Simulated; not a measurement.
## AlNH3Cl3: molecular dynamics (part 3 of 5)

The same run, continued: AlNH3Cl3; UKS PBE/6-31G. It belongs to a series of runs on one base structure; here: dynamics from the start.

Geometry of the input (Å):
```
Al -0.9026  0.4974  -0.5775
N  0.4518  -0.9452  0.4702
Cl -0.8263  0.1396  -2.5598
Cl -2.3580  1.0330  0.7113
H  1.1087  0.2169  0.4939
Cl 1.1906  1.9135  0.0465
H  0.3038  -1.2371  1.4258
H  1.0321  -1.6179  -0.0103
```

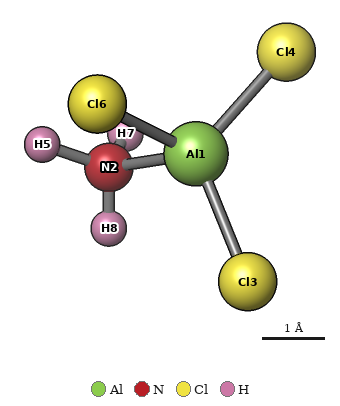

Fig. 1: The geometry at step 44 of the log (ball-and-stick view, seen at a tilt; atoms are numbered from 1 in the order of the input).

### Trajectory as extended XYZ, continued
```
8
Properties=species:S:1:pos:R:3:forces:R:3 step=20 time_fs=10.0 energy=-45684.49883 temperature=1441.4
Al   -0.8283    0.5197   -0.5569    3.4647   0.0717   1.8174
N     0.4632   -0.9148    0.4549    1.9717   3.4463   0.2853
Cl   -0.8370    0.1146   -2.6090   -0.2054  -0.4074  -1.5383
Cl   -2.3921    1.0442    0.7399   -1.2845   0.2151   0.7854
H     1.3646   -0.1163    0.6894   -2.7692  -1.9497  -0.8997
Cl    1.1755    1.9097    0.0564   -0.8469  -0.2280  -0.3963
H     0.1701   -1.2684    1.3559   -0.5297  -0.3452   0.6262
H     0.8682   -1.6516   -0.0988    0.1993  -0.8027  -0.6800
8
Properties=species:S:1:pos:R:3:forces:R:3 step=22 time_fs=11.0 energy=-45684.40097 temperature=1316.5
Al   -0.8135    0.5219   -0.5510    3.2522   0.0815   1.7099
N     0.4622   -0.9130    0.4536    2.1352   3.3868   0.1611
Cl   -0.8383    0.1113   -2.6173   -0.2023  -0.3523  -1.2732
Cl   -2.3981    1.0459    0.7446   -1.0910   0.1529   0.6256
H     1.4242   -0.1089    0.7053   -3.1849  -2.0813  -0.9625
Cl    1.1725    1.9090    0.0567   -0.7577  -0.2294  -0.3619
H     0.1280   -1.2771    1.3365   -0.3731  -0.2818   0.6523
H     0.8341   -1.6555   -0.1213    0.2216  -0.6764  -0.5514
8
Properties=species:S:1:pos:R:3:forces:R:3 step=24 time_fs=12.0 energy=-45684.43740 temperature=1363.2
Al   -0.7975    0.5243   -0.5445    3.0001   0.1511   1.5643
N     0.4628   -0.9089    0.4525    2.1250   2.6638   0.1195
Cl   -0.8398    0.1079   -2.6258   -0.1962  -0.3034  -1.0043
Cl   -2.4045    1.0477    0.7495   -0.8961   0.0842   0.4698
H     1.4534   -0.1214    0.7119   -3.3602  -2.1153  -0.9443
Cl    1.1692    1.9082    0.0569   -0.7033  -0.2110  -0.3498
H     0.0823   -1.2884    1.3230   -0.0579  -0.0648   0.2874
H     0.8019   -1.6656   -0.1489    0.0888  -0.2046  -0.1426
8
Properties=species:S:1:pos:R:3:forces:R:3 step=25 time_fs=12.5 energy=-45684.50433 temperature=1449.3
Al   -0.7890    0.5254   -0.5410    2.8611   0.2085   1.4784
N     0.4636   -0.9061    0.4519    2.0487   2.1748   0.1189
Cl   -0.8405    0.1062   -2.6302   -0.1919  -0.2818  -0.8694
Cl   -2.4078    1.0485    0.7520   -0.7987   0.0474   0.3940
H     1.4560   -0.1352    0.7119   -3.3845  -2.1231  -0.9100
Cl    1.1675    1.9078    0.0569   -0.6908  -0.1928  -0.3527
H     0.0591   -1.2944    1.3176    0.1430   0.0813   0.0342
H     0.7863   -1.6717   -0.1635    0.0131   0.0857   0.1066
8
Properties=species:S:1:pos:R:3:forces:R:3 step=27 time_fs=13.5 energy=-45684.72637 temperature=1735.0
Al   -0.7715    0.5279   -0.5337    2.5606   0.3637   1.2842
N     0.4662   -0.8995    0.4509    1.6842   1.1114   0.0928
Cl   -0.8420    0.1026   -2.6392   -0.1804  -0.2439  -0.6009
Cl   -2.4145    1.0503    0.7570   -0.6048  -0.0301   0.2478
H     1.4371   -0.1781    0.7053   -3.2436  -2.0702  -0.7740
Cl    1.1640    1.9069    0.0570   -0.6914  -0.1396  -0.3735
H     0.0142   -1.3056    1.3064    0.5595   0.3862  -0.4383
H     0.7549   -1.6826   -0.1913   -0.0841   0.6224   0.5619
8
Properties=species:S:1:pos:R:3:forces:R:3 step=29 time_fs=14.5 energy=-45685.03434 temperature=2128.5
Al   -0.7530    0.5304   -0.5259    2.2342   0.5590   1.0669
N     0.4700   -0.8921    0.4500    0.7445  -0.1166  -0.0985
Cl   -0.8435    0.0991   -2.6483   -0.1648  -0.2118  -0.3367
Cl   -2.4214    1.0521    0.7621   -0.4132  -0.1104   0.1094
H     1.3874   -0.2406    0.6914   -2.5089  -1.6617  -0.4647
Cl    1.1603    1.9060    0.0569   -0.7119  -0.0729  -0.4044
H    -0.0254   -1.3130    1.2912    0.9006   0.6374  -0.7193
H     0.7228   -1.6876   -0.2138   -0.0805   0.9770   0.8472
8
Properties=species:S:1:pos:R:3:forces:R:3 step=30 time_fs=15.0 energy=-45685.17653 temperature=2307.3
Al   -0.7434    0.5318   -0.5219    2.0630   0.6632   0.9529
N     0.4722   -0.8884    0.4495   -0.1980  -0.9367  -0.3365
Cl   -0.8443    0.0972   -2.6529   -0.1552  -0.1968  -0.2071
Cl   -2.4248    1.0530    0.7647   -0.3184  -0.1501   0.0433
H     1.3530   -0.2782    0.6826   -1.6394  -1.1227  -0.1758
Cl    1.1583    1.9055    0.0569   -0.7211  -0.0414  -0.4178
H    -0.0422   -1.3146    1.2811    1.0141   0.7231  -0.7630
H     0.7065   -1.6868   -0.2222   -0.0450   1.0613   0.9040
8
Properties=species:S:1:pos:R:3:forces:R:3 step=32 time_fs=16.0 energy=-45685.21058 temperature=2341.6
Al   -0.7237    0.5346   -0.5136    1.7125   0.8626   0.7245
N     0.4761   -0.8816    0.4482   -3.8939  -3.4523  -1.3529
Cl   -0.8459    0.0936   -2.6622   -0.1322  -0.1664   0.0450
Cl   -2.4319    1.0547    0.7699   -0.1312  -0.2255  -0.0829
H     1.2759   -0.3592    0.6647    2.0076   1.1814   0.9093
Cl    1.1543    1.9046    0.0567   -0.7183   0.0053  -0.4289
H    -0.0683   -1.3124    1.2555    1.0804   0.7802  -0.6385
H     0.6735   -1.6776   -0.2325    0.0751   1.0147   0.8244
8
Properties=species:S:1:pos:R:3:forces:R:3 step=34 time_fs=17.0 energy=-45684.79390 temperature=1826.5
Al   -0.7035    0.5378   -0.5050    1.3633   1.0207   0.5095
N     0.4773   -0.8772    0.4460   -9.1408  -6.2447  -2.9368
Cl   -0.8475    0.0899   -2.6714   -0.1034  -0.1325   0.2849
Cl   -2.4389    1.0564    0.7750    0.0524  -0.2913  -0.2005
H     1.2194   -0.4281    0.6560    7.3855   4.3417   2.4964
Cl    1.1501    1.9036    0.0563   -0.6700   0.0451  -0.4162
H    -0.0842   -1.3029    1.2240    0.8669   0.6283  -0.1935
H     0.6414   -1.6588   -0.2350    0.2460   0.6328   0.4563
8
Properties=species:S:1:pos:R:3:forces:R:3 step=35 time_fs=17.5 energy=-45684.70571 temperature=1721.5
Al   -0.6932    0.5396   -0.5006    1.1884   1.0761   0.4088
N     0.4757   -0.8766    0.4442  -10.0191  -6.2626  -3.3121
Cl   -0.8483    0.0880   -2.6760   -0.0868  -0.1133   0.3987
Cl   -2.4425    1.0572    0.7775    0.1422  -0.3193  -0.2557
H     1.2145   -0.4487    0.6597    8.4211   4.7904   2.8433
Cl    1.1479    1.9032    0.0561   -0.6260   0.0773  -0.4037
H    -0.0889   -1.2958    1.2073    0.6324   0.4528   0.1667
H     0.6261   -1.6469   -0.2344    0.3478   0.2986   0.1539
8
Properties=species:S:1:pos:R:3:forces:R:3 step=37 time_fs=18.5 energy=-45685.11415 temperature=2219.9
Al   -0.6722    0.5433   -0.4918    0.8293   1.1383   0.2168
N     0.4676   -0.8782    0.4390   -5.6390  -2.6331  -2.2766
Cl   -0.8500    0.0842   -2.6851   -0.0496  -0.0703   0.6119
Cl   -2.4495    1.0587    0.7825    0.3155  -0.3641  -0.3579
H     1.2624   -0.4575    0.6866    4.5124   2.3970   1.6908
Cl    1.1435    1.9022    0.0556   -0.5000   0.1767  -0.3693
H    -0.0944   -1.2789    1.1760   -0.0420  -0.0620   1.1028
H     0.5982   -1.6219   -0.2329    0.5735  -0.5824  -0.6185
8
Properties=species:S:1:pos:R:3:forces:R:3 step=39 time_fs=19.5 energy=-45685.29998 temperature=2461.1
Al   -0.6510    0.5475   -0.4829    0.4570   1.1493   0.0321
N     0.4557   -0.8817    0.4322   -0.1057   1.0999  -0.6960
Cl   -0.8517    0.0805   -2.6940   -0.0093  -0.0242   0.8051
Cl   -2.4564    1.0601    0.7875    0.4782  -0.3973  -0.4487
H     1.3532   -0.4433    0.7295   -0.5954  -0.2079  -0.0404
Cl    1.1389    1.9014    0.0550   -0.3340   0.2966  -0.3200
H    -0.1004   -1.2625    1.1553   -0.6585  -0.5578   1.9286
H     0.5758   -1.6024   -0.2373    0.7676  -1.3585  -1.2609
8
Properties=species:S:1:pos:R:3:forces:R:3 step=40 time_fs=20.0 energy=-45685.20399 temperature=2344.1
Al   -0.6403    0.5497   -0.4785    0.2641   1.1407  -0.0599
N     0.4495   -0.8833    0.4286    1.4919   2.0138  -0.1644
Cl   -0.8525    0.0786   -2.6984    0.0115  -0.0013   0.8945
Cl   -2.4598    1.0608    0.7899    0.5553  -0.4109  -0.4898
H     1.3991   -0.4357    0.7517   -2.1111  -0.8815  -0.6191
Cl    1.1365    1.9010    0.0547   -0.2409   0.3568  -0.2898
H    -0.1054   -1.2561    1.1514   -0.7839  -0.6902   2.0883
H     0.5673   -1.5971   -0.2437    0.8132  -1.5275  -1.3599
8
Properties=species:S:1:pos:R:3:forces:R:3 step=42 time_fs=21.0 energy=-45684.93211 temperature=1999.6
Al   -0.6188    0.5545   -0.4696   -0.1407   1.1050  -0.2486
N     0.4380   -0.8854    0.4213    2.7991   2.1593   0.5253
Cl   -0.8542    0.0748   -2.7070    0.0538   0.0424   1.0595
Cl   -2.4666    1.0621    0.7946    0.7005  -0.4345  -0.5634
H     1.4735   -0.4275    0.7908   -3.5916  -1.4307  -1.2743
Cl    1.1318    1.9002    0.0540   -0.0454   0.4803  -0.2245
H    -0.1209   -1.2482    1.1584   -0.5300  -0.6398   1.6862
H     0.5560   -1.5974   -0.2660    0.7542  -1.2820  -0.9601
8
Properties=species:S:1:pos:R:3:forces:R:3 step=44 time_fs=22.0 energy=-45684.74083 temperature=1753.2
Al   -0.5974    0.5596   -0.4608   -0.5736   1.0560  -0.4479
N     0.4284   -0.8861    0.4143    2.8479   1.0777   1.0015
Cl   -0.8559    0.0710   -2.7153    0.0966   0.0814   1.2076
Cl   -2.4731    1.0632    0.7992    0.8348  -0.4555  -0.6263
H     1.5141   -0.4328    0.8179   -4.0407  -1.5220  -1.5579
Cl    1.1271    1.8996    0.0532    0.1493   0.6158  -0.1613
H    -0.1413   -1.2463    1.1812    0.1444  -0.3250   0.6232
H     0.5519   -1.6097   -0.2972    0.5412  -0.5283  -0.0389
8
Properties=species:S:1:pos:R:3:forces:R:3 step=46 time_fs=23.0 energy=-45684.65828 temperature=1647.5
Al   -0.5763    0.5652   -0.4521   -1.0330   1.0015  -0.6593
N     0.4208   -0.8860    0.4081    2.5992  -0.1726   1.3732
Cl   -0.8575    0.0673   -2.7232    0.1397   0.1153   1.3409
Cl   -2.4794    1.0642    0.8036    0.9590  -0.4753  -0.6795
H     1.5163   -0.4526    0.8302   -4.0598  -1.4702  -1.6651
Cl    1.1224    1.8992    0.0523    0.3377   0.7659  -0.1044
H    -0.1603   -1.2475    1.2099    0.7747  -0.0082  -0.4782
H     0.5529   -1.6271   -0.3287    0.2825   0.2436   0.8723
8
Properties=species:S:1:pos:R:3:forces:R:3 step=47 time_fs=23.5 energy=-45684.66621 temperature=1658.2
Al   -0.5658    0.5681   -0.4479   -1.2715   0.9716  -0.7690
N     0.4176   -0.8859    0.4053    2.4620  -0.7014   1.5140
Cl   -0.8583    0.0654   -2.7271    0.1613   0.1307   1.4026
Cl   -2.4825    1.0647    0.8058    1.0177  -0.4846  -0.7029
H     1.5028   -0.4679    0.8304   -3.9468  -1.4079  -1.6672
Cl    1.1200    1.8991    0.0519    0.4308   0.8455  -0.0777
H    -0.1673   -1.2483    1.2231    0.9859   0.1053  -0.9151
H     0.5546   -1.6353   -0.3419    0.1607   0.5408   1.2154
8
Properties=species:S:1:pos:R:3:forces:R:3 step=49 time_fs=24.5 energy=-45684.79849 temperature=1827.4
Al   -0.5452    0.5741   -0.4396   -1.7620   0.9003  -0.9936
N     0.4126   -0.8863    0.4005    2.0175  -1.5526   1.6288
Cl   -0.8599    0.0617   -2.7345    0.2040   0.1597   1.5168
Cl   -2.4884    1.0655    0.8099    1.1288  -0.5015  -0.7447
H     1.4480   -0.5082    0.8190   -3.3167  -1.1411  -1.5084
Cl    1.1155    1.8990    0.0510    0.6215   1.0101  -0.0238
H    -0.1741   -1.2490    1.2423    1.1582   0.2227  -1.4874
H     0.5589   -1.6474   -0.3589   -0.0513   0.9025   1.6123
8
Properties=species:S:1:pos:R:3:forces:R:3 step=51 time_fs=25.5 energy=-45685.00199 temperature=2081.8
Al   -0.5253    0.5805   -0.4317   -2.2622   0.8022  -1.2185
N     0.4089   -0.8877    0.3969    0.6858  -2.3417   1.2465
Cl   -0.8614    0.0580   -2.7414    0.2455   0.1881   1.6192
Cl   -2.4940    1.0662    0.8138    1.2319  -0.5150  -0.7808
H     1.3621   -0.5592    0.7934   -1.5113  -0.4493  -0.8690
Cl    1.1111    1.8991    0.0502    0.8278   1.1750   0.0374
H    -0.1699   -1.2476    1.2475    1.0033   0.1954  -1.6536
H     0.5627   -1.6510   -0.3607   -0.2206   0.9452   1.6188
8
Properties=species:S:1:pos:R:3:forces:R:3 step=52 time_fs=26.0 energy=-45685.03330 temperature=2116.3
Al   -0.5156    0.5838   -0.4279   -2.5102   0.7400  -1.3280
N     0.4073   -0.8890    0.3954   -0.7166  -2.8264   0.6895
Cl   -0.8622    0.0562   -2.7448    0.2655   0.2025   1.6661
Cl   -2.4967    1.0665    0.8157    1.2803  -0.5202  -0.7970
H     1.3124   -0.5868    0.7770    0.2239   0.1807  -0.1961
Cl    1.1090    1.8993    0.0497    0.9390   1.2558   0.0724
H    -0.1641   -1.2462    1.2441    0.8060   0.1265  -1.5806
H     0.5639   -1.6494   -0.3557   -0.2879   0.8411   1.4737
8
Properties=species:S:1:pos:R:3:forces:R:3 step=54 time_fs=27.0 energy=-45684.71963 temperature=1715.7
Al   -0.4970    0.5906   -0.4207   -2.9861   0.5864  -1.5322
N     0.4034   -0.8931    0.3926   -5.2383  -3.9185  -1.3148
Cl   -0.8636    0.0527   -2.7511    0.3038   0.2315   1.7508
Cl   -2.5017    1.0670    0.8193    1.3706  -0.5274  -0.8261
H     1.2205   -0.6387    0.7451    5.5568   1.9871   1.9893
Cl    1.1050    1.9000    0.0489    1.1782   1.4193   0.1504
H    -0.1473   -1.2427    1.2266    0.1813  -0.1295  -1.0873
H     0.5641   -1.6406   -0.3358   -0.3662   0.3510   0.8698
8
Properties=species:S:1:pos:R:3:forces:R:3 step=56 time_fs=28.0 energy=-45684.33430 temperature=1239.2
Al   -0.4794    0.5976   -0.4140   -3.4234   0.3957  -1.7114
N     0.3959   -0.8998    0.3889   -7.5250  -3.6316  -2.5884
Cl   -0.8650    0.0491   -2.7569    0.3392   0.2611   1.8215
Cl   -2.5065    1.0674    0.8227    1.4507  -0.5295  -0.8497
H     1.1806   -0.6720    0.7319    8.7258   2.9764   3.3343
Cl    1.1013    1.9011    0.0481    1.4355   1.6034   0.2333
H    -0.1290   -1.2405    1.1990   -0.6860  -0.5394  -0.1024
H     0.5608   -1.6287   -0.3078   -0.3168  -0.5361  -0.1371
8
Properties=species:S:1:pos:R:3:forces:R:3 step=57 time_fs=28.5 energy=-45684.40876 temperature=1324.4
Al   -0.4710    0.6012   -0.4109   -3.6275   0.2876  -1.7916
N     0.3903   -0.9042    0.3865   -5.7352  -2.4493  -2.0090
Cl   -0.8656    0.0474   -2.7597    0.3558   0.2761   1.8511
Cl   -2.5087    1.0675    0.8243    1.4863  -0.5284  -0.8593
H     1.1911   -0.6783    0.7369    7.3213   2.5597   2.7358
Cl    1.0996    1.9018    0.0477    1.5688   1.7071   0.2745
H    -0.1217   -1.2411    1.1841   -1.1398  -0.7749   0.5241
H     0.5580   -1.6241   -0.2936   -0.2297  -1.0779  -0.7256
8
Properties=species:S:1:pos:R:3:forces:R:3 step=59 time_fs=29.5 energy=-45684.65225 temperature=1624.6
Al   -0.4554    0.6084   -0.4052   -3.9994   0.0435  -1.9281
N     0.3766   -0.9139    0.3807    0.1310   0.3623   0.1463
Cl   -0.8668    0.0440   -2.7648    0.3861   0.3053   1.8988
Cl   -2.5128    1.0676    0.8273    1.5481  -0.5227  -0.8744
H     1.2582   -0.6743    0.7637    1.8627   0.9800   0.4479
Cl    1.0966    1.9035    0.0470    1.8381   1.9261   0.3556
H    -0.1163   -1.2483    1.1597   -1.7817  -1.1299   1.6331
H     0.5511   -1.6239   -0.2718    0.0152  -1.9647  -1.6793
8
Properties=species:S:1:pos:R:3:forces:R:3 step=61 time_fs=30.5 energy=-45684.54332 temperature=1493.4
Al   -0.4411    0.6156   -0.4002   -4.3214  -0.2382  -2.0308
N     0.3628   -0.9235    0.3749    3.5746   1.4126   1.4801
Cl   -0.8679    0.0407   -2.7693    0.4119   0.3320   1.9336
Cl   -2.5165    1.0676    0.8301    1.5977  -0.5144  -0.8851
H     1.3446   -0.6605    0.7955   -1.8178  -0.1231  -1.0001
Cl    1.0940    1.9057    0.0464    2.1011   2.1371   0.4356
H    -0.1275   -1.2661    1.1503   -1.6901  -1.0555   1.8249
H     0.5442   -1.6418   -0.2656    0.1439  -1.9504  -1.7581
8
Properties=species:S:1:pos:R:3:forces:R:3 step=62 time_fs=31.0 energy=-45684.42664 temperature=1345.2
Al   -0.4345    0.6192   -0.3979   -4.4673  -0.3896  -2.0718
N     0.3567   -0.9279    0.3724    4.2182   1.1339   1.8190
Cl   -0.8684    0.0391   -2.7714    0.4232   0.3443   1.9469
Cl   -2.5182    1.0675    0.8314    1.6186  -0.5098  -0.8891
H     1.3830   -0.6535    0.8085   -2.7718  -0.4387  -1.3356
Cl    1.0929    1.9071    0.0461    2.2263   2.2337   0.4745
H    -0.1394   -1.2789    1.1522   -1.3586  -0.8313   1.4863
H     0.5412   -1.6580   -0.2688    0.1114  -1.5426  -1.4302
8
Properties=species:S:1:pos:R:3:forces:R:3 step=64 time_fs=32.0 energy=-45684.18841 temperature=1039.3
Al   -0.4226    0.6262   -0.3940   -4.7347  -0.7004  -2.1381
N     0.3468   -0.9363    0.3683    4.3835  -0.2498   2.1883
Cl   -0.8693    0.0359   -2.7752    0.4432   0.3669   1.9678
Cl   -2.5212    1.0673    0.8339    1.6539  -0.5000  -0.8953
H     1.4386   -0.6432    0.8245   -3.6914  -0.8037  -1.5938
Cl    1.0912    1.9102    0.0457    2.4552   2.4034   0.5475
H    -0.1718   -1.3098    1.1654   -0.4289  -0.1902   0.3560
H     0.5358   -1.7001   -0.2845   -0.0808  -0.3262  -0.4326
8
Properties=species:S:1:pos:R:3:forces:R:3 step=66 time_fs=33.0 energy=-45683.98981 temperature=785.5
Al   -0.4124    0.6330   -0.3908   -4.9692  -1.0057  -2.1873
N     0.3399   -0.9449    0.3657    3.9823  -1.6673   2.3206
Cl   -0.8701    0.0328   -2.7785    0.4604   0.3873   1.9838
Cl   -2.5238    1.0669    0.8361    1.6833  -0.4905  -0.8999
H     1.4593   -0.6404    0.8254   -3.9507  -0.9913  -1.5889
Cl    1.0902    1.9140    0.0454    2.6450   2.5358   0.6103
H    -0.2083   -1.3425    1.1821    0.4310   0.4198  -0.7112
H     0.5297   -1.7453   -0.3045   -0.2821   0.8118   0.4727
8
Properties=species:S:1:pos:R:3:forces:R:3 step=67 time_fs=33.5 energy=-45683.93368 temperature=714.3
Al   -0.4079    0.6363   -0.3895   -5.0721  -1.1512  -2.2058
N     0.3374   -0.9495    0.3650    3.7255  -2.1796   2.3131
Cl   -0.8705    0.0313   -2.7799    0.4682   0.3968   1.9906
Cl   -2.5249    1.0667    0.8371    1.6963  -0.4859  -0.9019
H     1.4555   -0.6425    0.8201   -3.9408  -1.0492  -1.5324
Cl    1.0899    1.9162    0.0454    2.7220   2.5860   0.6367
H    -0.2255   -1.3577    1.1885    0.7518   0.6533  -1.0893
H     0.5258   -1.7656   -0.3132   -0.3510   1.2297   0.7890
```

Cost: the PBE/6-31G dynamics run behind this (8 atoms in its input) took 14 min of wall time on one thread of Arm Neoverse V1, with a peak memory of 0.14 GiB. The command was `dft run input.yaml --threads 1 --pin off --max-ram 2048MiB --backend cpu --events-out ev --progress --plain --runs-dir out`. The host was shared, and the program was a development build.
